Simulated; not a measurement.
# K2BrCl: one candidate structure, part 2 of 4

Where does K2BrCl go from the start given, Na2ZnGe type (Cmcm, No. 63)?

DFT PBE, scalar-relativistic, plane waves, PAW. The steps go on from the part before.

## (3) Rough relaxation on the coarse mesh

Input file input.yaml:

```yaml
crystal:
  lattice:
    - [5.3720623016, -4.3362446276, 0.0]
    - [5.3720623016, 4.3362446276, 0.0]
    - [0.0, 0.0, 6.4288020434]
  atoms:
    - { symbol: K, position: [0.03424, 0.31534, 0.25] }
    - { symbol: K, position: [0.96576, 0.68466, 0.75] }
    - { symbol: K, position: [0.31534, 0.03424, 0.75] }
    - { symbol: K, position: [0.68466, 0.96576, 0.25] }
    - { symbol: Br, position: [0.23142, 0.76858, 0.25] }
    - { symbol: Br, position: [0.76858, 0.23142, 0.75] }
    - { symbol: Cl, position: [0.5, 0.5, 0.0] }
    - { symbol: Cl, position: [0.5, 0.5, 0.5] }
basis:
  ecutwfc: 420
kpoints:
  mp_grid: { grid: [4, 4, 4] }
hamiltonian:
  xc: pbe
scf:
  occupations: { method: gaussian, width: 0.1 }
  lower_state_search: "off"
output:
  forces: true
  stress: true
  eigenvalues: true
relax:
  adjacent_minimum: "off"
  f_tol: 0.04
  max_steps: 70
  cell: { stress_tol: 0.4 }
```

The run is started by

```sh
> dft run input.yaml --threads 1 --pin off --max-ram 2560MiB --backend cpu --events-out ev --progress --plain --runs-dir out
```

Log:

```text
Warning: RAYON_NUM_THREADS=1 ignored (pool sized by the plan → 1); use --threads N
Engine: dft, aarch64-unknown-linux-gnu
Pseudopotentials: kind: paw
Pseudopotential: K, paw, valence charge 9, recommended cutoff 420 eV (normal), K.paw
Pseudopotential: Br, paw, valence charge 7, recommended cutoff 420 eV (normal), Br.paw
Pseudopotential: Cl, paw, valence charge 7, recommended cutoff 420 eV (normal), Cl.paw
Functional definition: PBE
  parameter kappa = 0.804
  parameter beta = 0.06672455060314922
  exchange = pbe_x(kappa = kappa, mu = beta*pi^2/3)
  correlation = pbe_c(beta = beta)
Crystal: 8 atoms, lattice volume = 299.512 Å³
Basis set: ecut = 420 eV, 5855 PW (Γ), exchange–correlation on 96×96×90 points (8 copies of the dense FFT grid, shifted against one another)
Bands: 40, of which v1, the nominal top of the filled ones, is band 32 counted from 1 (31 counted from 0)
Symmetry: 8 space group operations
Space group: Cmcm (ITA 63), of the structure as read, at distance tolerance 6.7e-5 Å
k-points: 21 of 64
Non-local potential: K, projectors of the file, l = 0: 3, l = 1: 2, l = 2: 2
Non-local potential: Br, projectors of the file, l = 0: 2, l = 1: 2, l = 2: 2
Non-local potential: Cl, projectors of the file, l = 0: 2, l = 1: 2, l = 2: 2
PAW form: soft (Blöchl's): semilocal exchange-correlation on the pseudo side does not see the compensation charge
PAW one-centre angular grid: K, 110 points (default); XC on 64 Gauss nodes
PAW one-centre angular grid: Br, 110 points (default); XC on 64 Gauss nodes
PAW one-centre angular grid: Cl, 110 points (default); XC on 64 Gauss nodes
Initial density: superposition of atomic densities (neutral atoms: chi_scale 0, normalization atom), corrected by the library's trained network
Initial wavefunctions: pseudopotential atomic-orbital guess
Functional: x = pbe(κ = 0.804, μ = 0.2195149727645171), c = pbe(β = 0.06672455060314922)
SCF iter   1: F=—  HF=-13884.166123 eV  |F-HF|=—  |Δ(HF+E_count)|=         —  Δρ=2.31e-3  dr2=1.66e-2  ethr=1.77e-3  ⟨swp⟩=10.2  Hψ=4368  notcnv=0
preconditioner: auto → Resta (q_TF=auto, 2.110 Å⁻¹)  ε∞=2.6  [insulator: Δε(μ)=0.181 eV  Ē_g=12.621 eV  σ=0.100 eV  W_gap=0.75  n_scr=44 (ndim 8)  ℏωp=16.1 eV  f_vac=0.083  D(μ)=0.36/eV (n_scr^D=0)  ε∞_Penn≈2.6]
SCF iter   2: F=—  HF=-13884.165759 eV  |F-HF|=—  |Δ(HF+E_count)|=   3.64e-4  Δρ=1.18e-3  dr2=4.46e-3  ethr=2.59e-5  ⟨swp⟩=2.2  Hψ=1258  notcnv=0  defer=2
SCF iter   3: F=—  HF=-13884.166885 eV  |F-HF|=—  |Δ(HF+E_count)|=   1.13e-3  Δρ=2.90e-4  dr2=5.53e-4  ethr=6.97e-6  ⟨swp⟩=2.0  Hψ=1113  notcnv=0  defer=2
SCF iter   4: F=—  HF=-13884.166879 eV  |F-HF|=—  |Δ(HF+E_count)|=   5.98e-6  Δρ=1.04e-4  dr2=4.97e-5  ethr=8.64e-7  ⟨swp⟩=2.0  Hψ=1056  notcnv=0  defer=2
SCF iter   5: F=—  HF=-13884.167025 eV  |F-HF|=—  |Δ(HF+E_count)|=   1.46e-4  Δρ=2.91e-5  dr2=5.59e-6  ethr=7.76e-8  ⟨swp⟩=3.0  Hψ=1363  notcnv=0  defer=16
SCF iter   6: F=—  HF=-13884.167035 eV  |F-HF|=—  |Δ(HF+E_count)|=   9.62e-6  Δρ=8.67e-6  dr2=5.36e-7  ethr=8.73e-9  ⟨swp⟩=2.0  Hψ=1369  notcnv=0  defer=20
SCF iter   7: F=-13884.167035 eV  HF=-13884.167035 eV  |F-HF|=1.43e-8  |Δ(HF+E_count)|=   4.30e-7  Δρ=3.93e-6  dr2=6.07e-8  ethr=1.56e-10  ⟨swp⟩=12.7  Hψ=4453  notcnv=0
SCF 1 converged in 7 iterations: F = -13884.167035 eV  dr2 = 6.07e-8
relax step   1: F+E_penalty+E_count = -13884.16703516 eV  Δ(F+E_penalty+E_count) = +0.000e0 eV  max|allowed force component| = 3.223e0 eV/Å  Δτ_max = 0.0000 Å  P = +0.952 GPa  Ω = 299.512 Å³  (7 SCF iters, dr2 threshold 1.00e-7 eV, accepted)
Crystal: 8 atoms, lattice volume = 299.544 Å³
Basis set: ecut = 420 eV, 5847 PW (Γ), exchange–correlation on 96×96×90 points (8 copies of the dense FFT grid, shifted against one another)
Initial density: handed on by an earlier stage of this run
Initial wavefunctions: those handed on with the density
iter 1 solved again at ethr=3.53e-4 eV; its pass at ethr=3.10e-3 eV (dr2=2.26e-1 eV) is discarded
SCF iter   1: F=—  HF=-13885.719440 eV  |F-HF|=—  |Δ(HF+E_count)|=         —  Δρ=4.79e-3  dr2=2.17e-1  ethr=3.53e-4  ⟨swp⟩=1.1  Hψ=4494  notcnv=0
preconditioner: auto → Resta (q_TF=auto, 2.109 Å⁻¹)  ε∞=2.6  [insulator: Δε(μ)=0.768 eV  Ē_g=12.815 eV  σ=0.100 eV  W_gap=1.00  n_scr=44 (ndim 8)  ℏωp=16.1 eV  f_vac=0.089  D(μ)=0.00/eV (n_scr^D=0)  ε∞_Penn≈2.6]
SCF iter   2: F=—  HF=-13885.658579 eV  |F-HF|=—  |Δ(HF+E_count)|=   6.09e-2  Δρ=2.16e-3  dr2=2.84e-2  ethr=3.40e-4  ⟨swp⟩=2.0  Hψ=1085  notcnv=0
SCF iter   3: F=—  HF=-13885.650998 eV  |F-HF|=—  |Δ(HF+E_count)|=   7.58e-3  Δρ=7.11e-4  dr2=2.87e-3  ethr=4.44e-5  ⟨swp⟩=2.0  Hψ=1164  notcnv=0  defer=2
SCF iter   4: F=—  HF=-13885.650884 eV  |F-HF|=—  |Δ(HF+E_count)|=   1.14e-4  Δρ=2.22e-4  dr2=2.02e-4  ethr=4.48e-6  ⟨swp⟩=2.0  Hψ=1123  notcnv=0  defer=2
SCF iter   5: F=—  HF=-13885.651051 eV  |F-HF|=—  |Δ(HF+E_count)|=   1.67e-4  Δρ=5.08e-5  dr2=8.99e-6  ethr=3.16e-7  ⟨swp⟩=2.1  Hψ=1349  notcnv=0  defer=2
SCF iter   6: F=-13885.651062 eV  HF=-13885.651061 eV  |F-HF|=3.31e-7  |Δ(HF+E_count)|=   9.98e-6  Δρ=1.18e-5  dr2=4.03e-7  ethr=1.25e-9  ⟨swp⟩=11.8  Hψ=4633  notcnv=0
SCF 2 converged in 6 iterations: F = -13885.651062 eV  dr2 = 4.03e-7
relax step   2: F+E_penalty+E_count = -13885.65106181 eV  Δ(F+E_penalty+E_count) = -1.484e0 eV  max|allowed force component| = 2.259e0 eV/Å  Δτ_max = 0.1976 Å  P = -0.140 GPa  Ω = 299.544 Å³  energy of the carried Pulay correction = -5.415e-7 eV  (6 SCF iters, dr2 threshold 8.00e-7 eV, accepted)
Crystal: 8 atoms, lattice volume = 294.482 Å³
Basis set: ecut = 420 eV, 5753 PW (Γ), exchange–correlation on 96×96×90 points (8 copies of the dense FFT grid, shifted against one another)
iter 1 solved again at ethr=1.63e-4 eV; its pass at ethr=3.10e-3 eV (dr2=1.04e-1 eV) is discarded
SCF iter   1: F=—  HF=-13886.864374 eV  |F-HF|=—  |Δ(HF+E_count)|=         —  Δρ=4.23e-3  dr2=1.06e-1  ethr=1.63e-4  ⟨swp⟩=1.0  Hψ=4758  notcnv=0
preconditioner: auto → Resta (q_TF=auto, 2.115 Å⁻¹)  ε∞=2.6  [insulator: Δε(μ)=0.887 eV  Ē_g=12.963 eV  σ=0.100 eV  W_gap=1.00  n_scr=36 (ndim 8)  ℏωp=16.2 eV  f_vac=0.085  D(μ)=0.00/eV (n_scr^D=0)  ε∞_Penn≈2.6]
SCF iter   2: F=—  HF=-13886.835552 eV  |F-HF|=—  |Δ(HF+E_count)|=   2.88e-2  Δρ=1.84e-3  dr2=1.61e-2  ethr=1.63e-4  ⟨swp⟩=2.0  Hψ=1077  notcnv=0
SCF iter   3: F=—  HF=-13886.832079 eV  |F-HF|=—  |Δ(HF+E_count)|=   3.47e-3  Δρ=4.90e-4  dr2=1.02e-3  ethr=2.52e-5  ⟨swp⟩=2.0  Hψ=1080  notcnv=0
SCF iter   4: F=—  HF=-13886.832247 eV  |F-HF|=—  |Δ(HF+E_count)|=   1.68e-4  Δρ=1.47e-4  dr2=8.64e-5  ethr=1.59e-6  ⟨swp⟩=2.0  Hψ=1095  notcnv=0
SCF iter   5: F=—  HF=-13886.832356 eV  |F-HF|=—  |Δ(HF+E_count)|=   1.09e-4  Δρ=3.66e-5  dr2=4.50e-6  ethr=1.35e-7  ⟨swp⟩=2.0  Hψ=1134  notcnv=0
SCF iter   6: F=-13886.832360 eV  HF=-13886.832360 eV  |F-HF|=6.99e-8  |Δ(HF+E_count)|=   4.08e-6  Δρ=1.14e-5  dr2=4.87e-7  ethr=1.25e-9  ⟨swp⟩=9.7  Hψ=4445  notcnv=0
SCF 3 converged in 6 iterations: F = -13886.832360 eV  dr2 = 4.87e-7
relax step   3: F+E_penalty+E_count = -13886.83236037 eV  Δ(F+E_penalty+E_count) = -1.181e0 eV  max|allowed force component| = 1.521e0 eV/Å  Δτ_max = 0.1950 Å  P = -0.620 GPa  Ω = 294.482 Å³  energy of the carried Pulay correction = +8.627e-5 eV  (6 SCF iters, dr2 threshold 8.00e-7 eV, accepted)
[... from here on, the SCF cycles and remarks between the steps are left out ...]
relax step   4: F+E_penalty+E_count = -13887.88850683 eV  Δ(F+E_penalty+E_count) = -1.056e0 eV  max|allowed force component| = 8.726e-1 eV/Å  Δτ_max = 0.1948 Å  P = -0.629 GPa  Ω = 284.972 Å³  energy of the carried Pulay correction = +2.534e-4 eV  (6 SCF iters, dr2 threshold 8.00e-7 eV, accepted)
relax step   5: F+E_penalty+E_count = -13888.70418725 eV  Δ(F+E_penalty+E_count) = -8.157e-1 eV  max|allowed force component| = 4.656e-1 eV/Å  Δτ_max = 0.1438 Å  P = -0.318 GPa  Ω = 275.212 Å³  energy of the carried Pulay correction = +4.307e-4 eV  (6 SCF iters, dr2 threshold 8.00e-7 eV, accepted)
relax step   6: F+E_penalty+E_count = -13889.32864706 eV  Δ(F+E_penalty+E_count) = -6.245e-1 eV  max|allowed force component| = 4.682e-1 eV/Å  Δτ_max = 0.1846 Å  P = -0.380 GPa  Ω = 284.187 Å³  energy of the carried Pulay correction = +2.675e-4 eV  (6 SCF iters, dr2 threshold 8.00e-7 eV, accepted)
relax step   7: F+E_penalty+E_count = -13889.82607274 eV  Δ(F+E_penalty+E_count) = -4.974e-1 eV  max|allowed force component| = 3.513e-1 eV/Å  Δτ_max = 0.1951 Å  P = +0.462 GPa  Ω = 279.324 Å³  energy of the carried Pulay correction = +3.553e-4 eV  (6 SCF iters, dr2 threshold 8.00e-7 eV, accepted)
relax step   8: F+E_penalty+E_count = -13890.11964740 eV  Δ(F+E_penalty+E_count) = -2.936e-1 eV  max|allowed force component| = 1.786e-1 eV/Å  Δτ_max = 0.1923 Å  P = +0.526 GPa  Ω = 292.096 Å³  energy of the carried Pulay correction = +1.277e-4 eV  (6 SCF iters, dr2 threshold 8.00e-7 eV, accepted)
relax step   9: F+E_penalty+E_count = -13890.23572839 eV  Δ(F+E_penalty+E_count) = -1.161e-1 eV  max|allowed force component| = 1.649e-2 eV/Å  Δτ_max = 0.2000 Å  P = +0.365 GPa  Ω = 309.668 Å³  energy of the carried Pulay correction = -1.698e-4 eV  (6 SCF iters, dr2 threshold 8.00e-7 eV, accepted)
relax step  10: F+E_penalty+E_count = -13890.25235983 eV  Δ(F+E_penalty+E_count) = -1.663e-2 eV  max|allowed force component| = 8.182e-3 eV/Å  Δτ_max = 0.0655 Å  P = -0.031 GPa  Ω = 323.913 Å³  energy of the carried Pulay correction = -3.987e-4 eV  (7 SCF iters, accepted)
relax step  11: F+E_penalty+E_count = -13890.28352302 eV  Δ(F+E_penalty+E_count) = -3.116e-2 eV  max|allowed force component| = 8.332e-3 eV/Å  Δτ_max = 0.0000 Å  P = +0.125 GPa  Ω = 323.913 Å³  stress off target by 4.11e-1 GPa  SCF on the basis re-selected at this cell (its energy is not comparable with the rows above)  (5 SCF iters)
relax step  12: F+E_penalty+E_count = -13890.29001227 eV  Δ(F+E_penalty+E_count) = -6.489e-3 eV  max|allowed force component| = 5.038e-2 eV/Å  Δτ_max = 0.0940 Å  P = +0.191 GPa  Ω = 333.169 Å³  energy of the carried Pulay correction = -1.817e-4 eV  (6 SCF iters, dr2 threshold 4.23e-7 eV, accepted)
relax step  13: F+E_penalty+E_count = -13890.30527064 eV  Δ(F+E_penalty+E_count) = -1.526e-2 eV  max|allowed force component| = 1.700e-2 eV/Å  Δτ_max = 0.0597 Å  P = +0.039 GPa  Ω = 336.977 Å³  energy of the carried Pulay correction = -2.702e-4 eV  (6 SCF iters, dr2 threshold 1.59e-7 eV, accepted)
Basis set: ecut = 420 eV, 6641 PW (Γ), exchange–correlation on 90×90×120 points (8 copies of the dense FFT grid, shifted against one another)
iter 1 solved again at ethr=3.40e-8 eV; its pass at ethr=3.10e-3 eV (dr2=2.18e-5 eV) is discarded
SCF iter   1: F=—  HF=-13890.305528 eV  |F-HF|=—  |Δ(HF+E_count)|=         —  Δρ=2.05e-5  dr2=1.76e-7  ethr=3.40e-8  ⟨swp⟩=4.3  Hψ=7121  notcnv=0
preconditioner: auto → Resta (q_TF=auto, 2.068 Å⁻¹)  ε∞=2.3  [insulator: Δε(μ)=3.756 eV  Ē_g=13.457 eV  σ=0.100 eV  W_gap=1.00  n_scr=44 (ndim 8)  ℏωp=15.1 eV  f_vac=0.236  D(μ)=0.00/eV (n_scr^D=0)  ε∞_Penn≈2.3]
SCF iter   2: F=—  HF=-13890.305472 eV  |F-HF|=—  |Δ(HF+E_count)|=   5.68e-5  Δρ=1.07e-5  dr2=4.81e-8  ethr=2.75e-10  ⟨swp⟩=2.1  Hψ=1515  notcnv=0
SCF iter   3: F=-13890.305479 eV  HF=-13890.305479 eV  |F-HF|=1.93e-8  |Δ(HF+E_count)|=   7.12e-6  Δρ=9.30e-7  dr2=2.34e-9  ethr=8.00e-12  ⟨swp⟩=7.0  Hψ=4371  notcnv=0
SCF 14 converged in 3 iterations: F = -13890.305479 eV  dr2 = 2.34e-9
relax step  14: F+E_penalty+E_count = -13890.30547869 eV  Δ(F+E_penalty+E_count) = -2.081e-4 eV  max|allowed force component| = 1.698e-2 eV/Å  Δτ_max = 0.0000 Å  P = +0.037 GPa  Ω = 336.977 Å³  stress off target by 9.18e-2 GPa  SCF on the basis re-selected at this cell (its energy is not comparable with the rows above)  (3 SCF iters)
basis re-selected at this cell: Δ(F+E_penalty+E_count) = -2.081e-4 eV, ΔP = -0.001 GPa vs the last step (what re-selecting the basis moved, of the pressure what is left beyond the Pulay correction that the steps carried, after the strain that the cell walked since its last selection, with what the two solves' SCF thresholds leave and, on support functions, any second-order correction that the steps lacked; it is no measure of the basis error at this ecutwfc). The dense FFT grid was sized anew with the basis: this SCF ran on 45×45×60 points, the steps before it on 45×45×54, so part of this shift can come from that change (see relax.cell in the input reference). This SCF's stress stands 9.18e-2 GPa from its target on what of the cell is left free (relax.cell.stress_tol is 4.00e-1 GPa) and its largest allowed force component is 1.70e-2 eV/Å (relax.f_tol is 4.00e-2 eV/Å): within both
SCF converged after 3 iterations
Free energy (F): -13890.305479 eV
Harris-Foulkes:  -13890.305479 eV  (|F-HF|=1.93e-8)
Internal energy: -13890.305479 eV  (E = F + TS)
E sigma→0 (E₀):  -13890.305479 eV
Fermi energy:    1.896974 eV
--- Per-component energies (eV) ---
  E_band       = -622.695705
  E_kinetic    = 1606.832288
  E_local      = -3987.329412  (includes V_loc(G=0)·N_el)
  E_nonlocal   = 247.638702
  E_hartree    = 1378.022505
  E_xc         = -1286.402794
  E_vxc        = -1113.731560  (∫ρ·V_xc dr)
  E_paw        = -8939.020331  (= ΣΔE_a)
  E_vpaw       = -132.151578  (= ΣTr[D̂ρ^β])
  E_aug_tail   = 0.000166  (compensation charges beyond the density's cutoff)
  E_ewald      = -2910.046602
  E_smearing   = -0.000000  (= −TS)
  E_closure    = 0.000000  (closes the sum)
  Σ components = -13890.305479   (vs F -13890.305479, Δ=0.00e0)
--- Forces (eV/Å), atoms counted from 1 ---
  atom   1  K     -0.00108503     0.00209172    -0.00000000
  atom   2  K      0.00108503    -0.00209172     0.00000000
  atom   3  K     -0.00108503    -0.00209172    -0.00000000
  atom   4  K      0.00108503     0.00209172     0.00000000
  atom   5  Br     0.00000000     0.01698284    -0.00000000
  atom   6  Br     0.00000000    -0.01698284     0.00000000
  atom   7  Cl    -0.00000000     0.00000000     0.00000000
  atom   8  Cl     0.00000000     0.00000000    -0.00000000
  max |Σ_I F_I| component: 1.58e-30 eV/Å
--- Stress (GPa, compression-positive) ---
        0.008988       0.000000       0.000000
        0.000000       0.011586       0.000000
        0.000000       0.000000       0.091825
  P = ⅓ Tr σ = 0.0375 GPa (0.375 kbar)
--- Band table (eV; the first three rows and the last of 21) ---
  k-point 0: bands = ["-28.2863", "-28.2837", "-28.2757", "-28.2751", "-12.6670", "-12.5896", "-12.2674", "-12.2319", "-11.8626", "-11.7999", "-11.7973", "-11.7941", "-11.7898", "-11.7872", "-11.7787", "-11.7736", "-11.7234", "-11.7159", "-11.5294", "-11.5239", "-1.1765", "-0.9441", "-0.8055", "-0.7789", "-0.7360", "-0.5657", "-0.4823", "-0.4348", "-0.4005", "-0.3035", "-0.2982", "-0.0153", "3.7752", "6.0165", "6.3495", "6.4967", "6.6235", "6.7104", "6.9346", "7.0155"]
  k-point 1: bands = ["-28.2859", "-28.2841", "-28.2756", "-28.2752", "-12.6553", "-12.6005", "-12.2629", "-12.2375", "-11.8556", "-11.8073", "-11.8056", "-11.8050", "-11.7841", "-11.7822", "-11.7757", "-11.7748", "-11.7223", "-11.7170", "-11.5248", "-11.5209", "-1.0909", "-0.9196", "-0.8026", "-0.7889", "-0.7858", "-0.5067", "-0.4663", "-0.4310", "-0.4066", "-0.4038", "-0.2990", "-0.0985", "4.0491", "5.5301", "6.2690", "6.5292", "6.5511", "6.6178", "6.9151", "7.1008"]
  k-point 2: bands = ["-28.2850", "-28.2850", "-28.2754", "-28.2754", "-12.6275", "-12.6275", "-12.2509", "-12.2509", "-11.8335", "-11.8335", "-11.8108", "-11.8108", "-11.7801", "-11.7801", "-11.7741", "-11.7741", "-11.7197", "-11.7197", "-11.5192", "-11.5192", "-0.9110", "-0.9110", "-0.8606", "-0.8606", "-0.6715", "-0.6715", "-0.4200", "-0.4200", "-0.4161", "-0.4161", "-0.2484", "-0.2484", "4.7281", "4.7281", "6.2990", "6.2990", "6.5472", "6.5472", "7.0362", "7.0362"]
  k-point 20: bands = ["-28.2839", "-28.2839", "-28.2763", "-28.2763", "-12.6489", "-12.6489", "-12.5663", "-12.5663", "-11.8193", "-11.8193", "-11.7921", "-11.7921", "-11.7674", "-11.7674", "-11.7086", "-11.7086", "-11.5285", "-11.5285", "-11.3929", "-11.3929", "-1.1461", "-1.1461", "-1.0078", "-1.0078", "-0.6993", "-0.6993", "-0.5726", "-0.5726", "-0.5090", "-0.5090", "-0.2545", "-0.2545", "5.7836", "5.7836", "6.5440", "6.5440", "6.5828", "6.5828", "6.9728", "6.9728"]
--- Relaxed structure (12 steps of the walk, 12 accepted, 2 SCFs on fresh bases) ---
  F+E_penalty+E_count = -13890.30547869 eV   max|allowed force component| = 1.698e-2 eV/Å   (the final SCF, on the basis selected at the relaxed cell)
  cell:  # Å, volume = 336.9769 Å³
    - [4.242227421314406, -4.850365130451982, -9.442494851525238e-17]
    - [4.242227421314406, 4.850365130451982, 9.442494851525241e-17]
    - [7.831551050791947e-33, 1.3999194097561212e-16, 8.188451143596188]
  atoms:
    - { symbol: K, position: [0.15055662215434754, 0.3888645559097357, 0.25] }
    - { symbol: K, position: [0.8494433778456523, 0.6111354440902643, 0.75] }
    - { symbol: K, position: [0.3888645559097357, 0.15055662215434754, 0.75] }
    - { symbol: K, position: [0.6111354440902643, 0.8494433778456523, 0.25] }
    - { symbol: Br, position: [0.11161547904344848, 0.8883845209565515, 0.25] }
    - { symbol: Br, position: [0.8883845209565515, 0.11161547904344847, 0.75] }
    - { symbol: Cl, position: [0.5, 0.5, -1.730714572321256e-33] }
    - { symbol: Cl, position: [0.5, 0.5, 0.5] }
```

Run time: 3.7 min. Hardware: 1 thread of Arm Neoverse V1, shared host; peak memory 0.6 GiB.

The steps of the relaxation:

| step | energy from step 1 (eV/cell) | largest force component (eV/Å) | pressure (GPa) | volume (Å³) |
| --- | --- | --- | --- | --- |
| 1 | 0.0000 | 3.2226 | 0.95 | 299.51 |
| 2 | -1.4840 | 2.2594 | -0.14 | 299.54 |
| 3 | -2.6653 | 1.5206 | -0.62 | 294.48 |
| 4 | -3.7215 | 0.8726 | -0.63 | 284.97 |
| 5 | -4.5372 | 0.4656 | -0.32 | 275.21 |
| 6 | -5.1616 | 0.4682 | -0.38 | 284.19 |
| 7 | -5.6590 | 0.3513 | 0.46 | 279.32 |
| 8 | -5.9526 | 0.1786 | 0.53 | 292.10 |
| 9 | -6.0687 | 0.0165 | 0.36 | 309.67 |
| 10 | -6.0853 | 0.0082 | -0.03 | 323.91 |
| 11 | -6.1165 | 0.0083 | 0.13 | 323.91 |
| 12 | -6.1230 | 0.0504 | 0.19 | 333.17 |
| 13 | -6.1382 | 0.0170 | 0.04 | 336.98 |
| 14 | -6.1384 | 0.0170 | 0.04 | 336.98 |

Step 1 is the start. Steps 11, 14 each repeat the geometry before them on a plane-wave basis chosen anew, so the energy can jump there without any move.

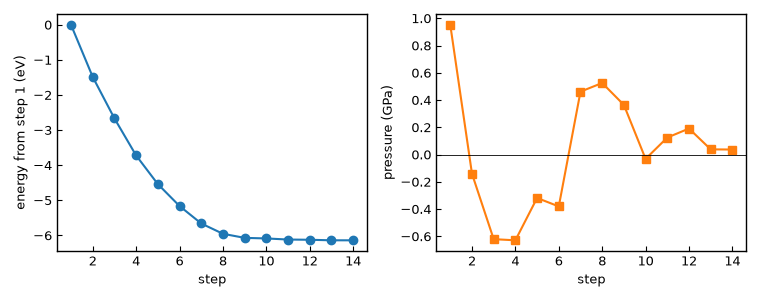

Energy and pressure along the relaxation.

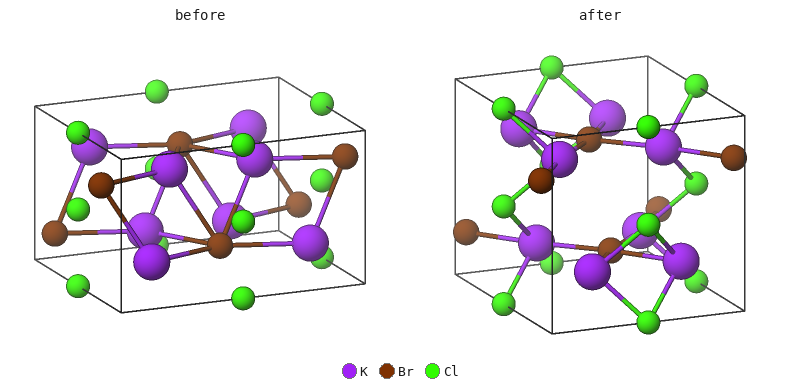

Before and after, at one scale.

Lengths and angles in the start's conventional setting:

|  | before | after | change |
| --- | --- | --- | --- |
| a (Å) | 10.744 | 8.484 | -21.0 % |
| b (Å) | 8.672 | 9.701 | +11.9 % |
| c (Å) | 6.429 | 8.188 | +27.4 % |
| volume (Å³/atom) | 37.44 | 42.12 | +12.5 % |
| shortest distance (Å) | 2.830 | 3.057 | +8.0 % |
| space group (0.01 Å) | Cmcm | Cmcm | same |

Forces and stress were held to the start's 8 operations: a distortion of lower symmetry was not tested.

(Continued in part 3 of 4.)
